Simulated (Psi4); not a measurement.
## GaH$_{2}$: geometry relaxation (part 1 of 3)

- system: GaH$_{2}$, multiplicity 2
- method: TPSSh/def2-SVP, UKS, dispersion D3(BJ) (Psi4 1.11)

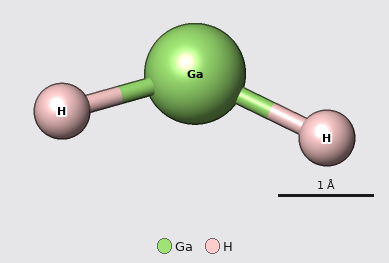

Figure 1. The structure as given in the input (ball-and-stick view, seen at an oblique angle). Sticks mark near contacts.

Key numbers:

```csv
quantity,value
outcome,converged
total energy,−1925.726205 hartree
dispersion energy,−0.000901 hartree
basis functions,42
⟨S²⟩,0.752
dipole moment,0.28 D
hardware,"1 thread of Intel Xeon @ 2.50GHz (Skylake/Cascade Lake), 96 GiB of memory available, shared host"
wall time,35 s
peak memory,0.42 GiB
```

The input (gah2.dat):
```
memory 1.6 GB

molecule {
  0 2
  Ga     0.703200    -1.302000     0.579300
  H      2.093900    -0.732800     0.142900
  H      0.341700    -2.636700     1.290100
  symmetry c1
}

set basis def2-SVP
set reference uks
set geom_maxiter 50

e_tot = optimize("tpssh-d3(bj)")
print_variables()
```

Run as:
```bash
psi4 gah2.dat gah2.out -n 1
```

Log:
```
Psi4 1.11 release

gradient() will perform analytic gradient computation.

   => Loading Basis Set <=

    Name: DEF2-SVP
    Role: ORBITAL
    Keyword: BASIS

   => TPSSH-D3(BJ): Empirical Dispersion <=

        s6 =       1.000000
        s8 =       2.238200
        a1 =       0.452900
        a2 =       4.655000

         ---------------------------------------------------------
                                   SCF
                              UKS Reference
                        1 Threads,   1525 MiB Core
         ---------------------------------------------------------

  ==> Geometry <==

    Molecular point group: c1
    Full point group: Cs

    Geometry (in Angstrom), charge = 0, multiplicity = 2:

       Center              X                  Y                   Z               Mass
    ------------   -----------------  -----------------  -----------------  -----------------
         GA           0.011466562908     0.014688905525     0.000000000000    68.925573500000
         H            0.716100780053    -1.382440548044    -0.000000000000     1.007825032230
         H           -1.500303790761     0.377860184353     0.000000000000     1.007825032230

  Running in c1 symmetry.

  Rotational constants: A =     20.01400  B =      4.17581  C =      3.45495 [cm^-1]
  Rotational constants: A = 600004.64473  B = 125187.63018  C = 103576.88874 [MHz]
  Nuclear repulsion =   21.221663139746564

  Charge       = 0
  Multiplicity = 2
  Electrons    = 33
  Nalpha       = 17
  Nbeta        = 16

  ==> Algorithm <==

  SCF Algorithm Type is DF.
  DIIS enabled.
  MOM disabled.
  Fractional occupation disabled.
  Guess Type is SAD.
  Energy threshold   = 1.00e-08
  Density threshold  = 1.00e-08
  Integral threshold = 1.00e-12

  ==> Primary Basis <==

  Basis Set: DEF2-SVP
    Blend: DEF2-SVP
    Number of shells: 18
    Number of basis functions: 42
    Number of Cartesian functions: 45
    Spherical Harmonics?: true
    Max angular momentum: 2

  ==> DFT Potential <==

   => LibXC <=

    Version 7.1.2

   => Composite Functional: TPSSH-D3BJ2B <=

    TPSSh-d3bj2b Hyb-GGA Exchange-Correlation Functional

    Deriv               =              1
    GGA                 =           TRUE
    Meta                =           TRUE

    Exchange Hybrid     =           TRUE
    MP2 Hybrid          =          FALSE

   => Exchange Functionals <=

    0.9000   Tao, Perdew, Staroverov & Scuseria

   => Exact (HF) Exchange <=

    0.1000               HF

   => Correlation Functionals <=

    1.0000   Tao, Perdew, Staroverov & Scuseria

   => LibXC Density Thresholds  <==

    XC_HYB_MGGA_XC_TPSSH:  1.00E-15

   => Molecular Quadrature <=

    Radial Scheme          =       TREUTLER
    Pruning Scheme         =           NONE
    Nuclear Scheme         =       TREUTLER

    Blocking Scheme        =         OCTREE
    BS radius alpha        =              1
    Pruning alpha          =              1
    Radial Points          =             75
    Spherical Points       =            302
    Total Points           =          65431
    Total Blocks           =            558
    Max Points             =            256
    Max Functions          =             42
    Weights Tolerance      =       1.00E-15

   => Loading Basis Set <=

    Name: (DEF2-SVP AUX)
    Role: JKFIT
    Keyword: DF_BASIS_SCF

  ==> Integral Setup <==

  DFHelper Memory: AOs need 0.005 GiB; user supplied 0.944 GiB.
  SCF_SUBTYPE=INCORE selected. In-core MEM_DF algorithm will be used.
  Using in-core AOs.

  ==> MemDFJK: Density-Fitted J/K Matrices <==

    J tasked:                   Yes
    K tasked:                   Yes
    wK tasked:                   No
    Memory [MiB]:               966
    Algorithm:                 Core
    Schwarz Cutoff:           1E-12
    Mask sparsity (%):       0.0000
    Fitting Condition:        1E-10

   => Auxiliary Basis Set <=

  Basis Set: (DEF2-SVP AUX)
    Blend: DEF2-UNIVERSAL-JKFIT
    Number of shells: 72
    Number of basis functions: 302
    Number of Cartesian functions: 411
    Spherical Harmonics?: true
    Max angular momentum: 5

  Cached 100.0% of DFT collocation blocks in 0.174 [GiB].

  Minimum eigenvalue in the overlap matrix is 3.9718442844E-02.
  Reciprocal condition number of the overlap matrix is 1.1603089820E-02.
    Using symmetric orthogonalization.

  ==> Pre-Iterations <==

  SCF Guess: Superposition of Atomic Densities via on-the-fly atomic UHF (no occupation information).

   -------------------------
    Irrep   Nso     Nmo
   -------------------------
     A         42      42
   -------------------------
    Total      42      42
   -------------------------

  ==> Iterations <==

                           Total Energy        Delta E     RMS |[F,P]|

   @DF-UKS iter SAD: -1922.36370660924808   -1.92236e+03   0.00000e+00
   @DF-UKS iter   1: -1924.03176671170831   -1.66806e+00   5.85275e-02 DIIS/ADIIS
   @DF-UKS iter   2: -1892.19388916199591    3.18379e+01   2.21296e-01 ADIIS
   @DF-UKS iter   3: -1924.19042864516427   -3.19965e+01   6.95835e-02 DIIS/ADIIS
   @DF-UKS iter   4: -1925.72312444965087   -1.53270e+00   1.24486e-03 DIIS/ADIIS
   @DF-UKS iter   5: -1925.72399440894060   -8.69959e-04   2.86002e-04 DIIS/ADIIS
   @DF-UKS iter   6: -1925.72414635628343   -1.51947e-04   5.54190e-05 DIIS
   @DF-UKS iter   7: -1925.72414917886363   -2.82258e-06   9.87148e-06 DIIS
   @DF-UKS iter   8: -1925.72414929928323   -1.20420e-07   1.91702e-06 DIIS
   @DF-UKS iter   9: -1925.72414930656691   -7.28369e-09   7.92767e-07 DIIS
   @DF-UKS iter  10: -1925.72414930777290   -1.20599e-09   2.06787e-07 DIIS
   @DF-UKS iter  11: -1925.72414930787954   -1.06638e-10   4.49758e-08 DIIS
   @DF-UKS iter  12: -1925.72414930788409   -4.54747e-12   1.01553e-08 DIIS
   @DF-UKS iter  13: -1925.72414930788364    4.54747e-13   7.87255e-10 DIIS
  Energy and wave function converged.

  ==> Post-Iterations <==

   Electrons on quadrature grid:
      Nalpha   =   17.0000015253 ; deviation = 1.525e-06
      Nbeta    =   16.0000010968 ; deviation = 1.097e-06
      Ntotal   =   33.0000026221 ; deviation = 2.622e-06

   @Spin Contamination Metric:   1.606228097E-03
   @S^2 Expected:                7.500000000E-01
   @S^2 Observed:                7.516062281E-01
   @S   Expected:                5.000000000E-01
   @S   Observed:                5.000000000E-01

    Orbital Energies [Eh]
    ---------------------

    Alpha Occupied:

       1A   -372.263566     2A    -45.724433     3A    -40.461868
       4A    -40.459337     5A    -40.457678     6A     -5.441057
       7A     -3.727969     8A     -3.719578     9A     -3.714977
      10A     -0.791754    11A     -0.788929    12A     -0.785306
      13A     -0.782317    14A     -0.781235    15A     -0.432711
      16A     -0.314649    17A     -0.174951

    Alpha Virtual:

      18A     -0.087309    19A      0.034473    20A      0.082251
      21A      0.094069    22A      0.239285    23A      0.255905
      24A      0.264526    25A      0.327299    26A      0.337389
      27A      0.338161    28A      0.443311    29A      0.460704
      30A      0.705619    31A      0.765151    32A      1.518451
      33A      1.541608    34A      1.627046    35A      1.638675
      36A      1.762354    37A      1.848268    38A      2.005398
      39A      2.008778    40A      2.008807    41A      2.399309
      42A      2.417910

    Beta Occupied:

       1A   -372.262610     2A    -45.724333     3A    -40.461879
       4A    -40.458455     5A    -40.457327     6A     -5.439874
       7A     -3.726946     8A     -3.716960     9A     -3.714816
      10A     -0.789151    11A     -0.784980    12A     -0.784118
      13A     -0.779011    14A     -0.777694    15A     -0.410700
      16A     -0.297664

    Beta Virtual:

      17A     -0.095115    18A     -0.069823    19A      0.046026
      20A      0.102113    21A      0.104020    22A      0.253463
      23A      0.276327    24A      0.281605    25A      0.338032
      26A      0.369732    27A      0.372560    28A      0.454207
      29A      0.485743    30A      0.733253    31A      0.786515
      32A      1.538180    33A      1.566607    34A      1.647221
      35A      1.660489    36A      1.774382    37A      1.863465
      38A      2.014962    39A      2.017545    40A      2.019928
      41A      2.413531    42A      2.430019

    Final Occupation by Irrep:
              A
    DOCC [    16 ]
    SOCC [     1 ]
    NA   [    17 ]
    NB   [    16 ]

  @DF-UKS Final Energy: -1925.72414930788364

   => Energetics <=

    Nuclear Repulsion Energy =             21.2216631397465640
    One-Electron Energy =               -2726.1871400392583382
    Two-Electron Energy =                 847.5563585989738158
    DFT Exchange-Correlation Energy =     -68.3141349769935289
    Empirical Dispersion Energy =          -0.0008960303519983
    VV10 Nonlocal Energy =                  0.0000000000000000
    Total Energy =                      -1925.7241493078834083

  UHF NO Occupations:
  HONO-2 :   15  A 1.9998800
  HONO-1 :   16  A 1.9994671
  HONO-0 :   17  A 1.0000000
  LUNO+0 :   18  A 0.0005329
  LUNO+1 :   19  A 0.0001200
  LUNO+2 :   20  A 0.0000792
  LUNO+3 :   21  A 0.0000555

Computation Completed

Properties will be evaluated at   0.000000,   0.000000,   0.000000 [a0]

Properties computed using the SCF density matrix

 Multipole Moments:

 ------------------------------------------------------------------------------------
     Multipole            Electronic (a.u.)      Nuclear  (a.u.)        Total (a.u.)
 ------------------------------------------------------------------------------------

 L = 1.  Multiply by 2.5417464519 to convert [e a0] to [Debye]
 Dipole X            :          0.7626647           -0.8102003           -0.0475357
 Dipole Y            :          0.9907722           -1.0378835           -0.0471113
 Dipole Z            :         -0.0000000           -0.0000000           -0.0000000
 Magnitude           :                                                    0.0669262

 ------------------------------------------------------------------------------------

	total time  =         10 seconds =       0.17 minutes

         ------------------------------------------------------------
                                   SCF GRAD
         ------------------------------------------------------------

  ==> Geometry <==

    Molecular point group: c1
    Full point group: Cs

    Geometry (in Angstrom), charge = 0, multiplicity = 2:

       Center              X                  Y                   Z               Mass
    ------------   -----------------  -----------------  -----------------  -----------------
         GA           0.011466562908     0.014688905525     0.000000000000    68.925573500000
         H            0.716100780053    -1.382440548044    -0.000000000000     1.007825032230
         H           -1.500303790761     0.377860184353     0.000000000000     1.007825032230

  Nuclear repulsion =   21.221663139746564

  ==> Basis Set <==

  Basis Set: DEF2-SVP
    Blend: DEF2-SVP
    Number of shells: 18
    Number of basis functions: 42
    Number of Cartesian functions: 45
    Spherical Harmonics?: true
    Max angular momentum: 2

  ==> DFJKGrad: Density-Fitted SCF Gradients <==

    Gradient:                    1
    J tasked:                  Yes
    K tasked:                  Yes
    wK tasked:                  No
    Integrals threads:           1
    Memory [MiB]:             1144
    Schwarz Cutoff:          1E-12
    Fitting Condition:       1E-10

   => Auxiliary Basis Set <=

  Basis Set: (DEF2-SVP AUX)
    Blend: DEF2-UNIVERSAL-JKFIT
    Number of shells: 72
    Number of basis functions: 302
    Number of Cartesian functions: 411
    Spherical Harmonics?: true
    Max angular momentum: 5

   => Molecular Quadrature <=

    Radial Scheme          =       TREUTLER
    Pruning Scheme         =           NONE
    Nuclear Scheme         =       TREUTLER

    Blocking Scheme        =         OCTREE
    BS radius alpha        =              1
    Pruning alpha          =              1
    Radial Points          =             75
    Spherical Points       =            302
    Total Points           =          65431
    Total Blocks           =            558
    Max Points             =            256
    Max Functions          =             42
    Weights Tolerance      =       1.00E-15

  -Total Gradient:
     Atom            X                  Y                   Z
    ------   -----------------  -----------------  -----------------
       1       -0.012103000167    -0.011124975559    -0.000000000001
       2        0.001837621141     0.008105685367     0.000000000000
       3        0.010259188007     0.003012232872     0.000000000000

	total time  =          1 seconds =       0.02 minutes

    			-----------------------------------------

    			 OPTKING 3.0: for geometry optimizations

    			        with contributions from

    			-----------------------------------------

	                            ===> Fragment 1 <==

	 Z (Atomic Numbers)          Masses                          Geom
	      31.000000            68.925573          0.02166866  0.02775801  0.00000000
	       1.000000             1.007825          1.35323435 -2.61243402 -0.00000000
	       1.000000             1.007825         -2.83516327  0.71405226  0.00000000

	 - Coordinate -           - BOHR/RAD -       - ANG/DEG -
	 R(1,2)           =         2.956972           1.564762
	 R(1,3)           =         2.938110           1.554781
	 B(2,1,3)         =         2.273675         130.271977

	        --- Internal Coordinate Step in ANG or DEG, aJ/ANG or AJ/DEG ---
	-------------------------------------------------------------------------------
	           Coordinate      Previous         Force          Change          New
	           ----------      --------        ------          ------        ------
	               R(1,2)       1.56476        0.05282        0.02332       1.58809
	               R(1,3)       1.55478        0.07640        0.03293       1.58771
	             B(2,1,3)     130.27198       -0.00119       -5.52388     124.74810
	-------------------------------------------------------------------------------

	                                 ==> Convergence Check <==

	Measures of convergence in internal coordinates in au.

	Criteria marked as inactive (o), active & met (*), and active & unmet ( ).

	----------------------------------------------------------------------------------------------~
	   Step    Total Energy     Delta E     Max Force     RMS Force      Max Disp      RMS Disp   ~
	----------------------------------------------------------------------------------------------~
	  Convergence Criteria     1.00e-06 *    3.00e-04 *             o    1.20e-03 *             o~
	----------------------------------------------------------------------------------------------~
	     1   -1925.72414931   -1.93e+03      1.57e-02      1.11e-02 o    9.64e-02      7.10e-02 o  ~
	----------------------------------------------------------------------------------------------

Next Geometry in Ang
	Fragment 1 (Ang)

	   Ga   0.0473622390   0.0546963629   0.0000000000
	    H   0.6921605304  -1.3965977060  -0.0000000000
	    H  -1.5122592171   0.3520098849   0.0000000000

    Structure for next step:
    Molecular point group: c1
    Full point group: Cs

    Geometry (in Angstrom), charge = 0, multiplicity = 2:

    GA           0.012996416458     0.016394000886     0.000000000000
    H            0.657794707833    -1.434900068094    -0.000000000000
    H           -1.546625039655     0.313707522887     0.000000000000

gradient() will perform analytic gradient computation.

  ==> Geometry <==

    Molecular point group: c1
    Full point group: Cs

    Geometry (in Angstrom), charge = 0, multiplicity = 2:
```
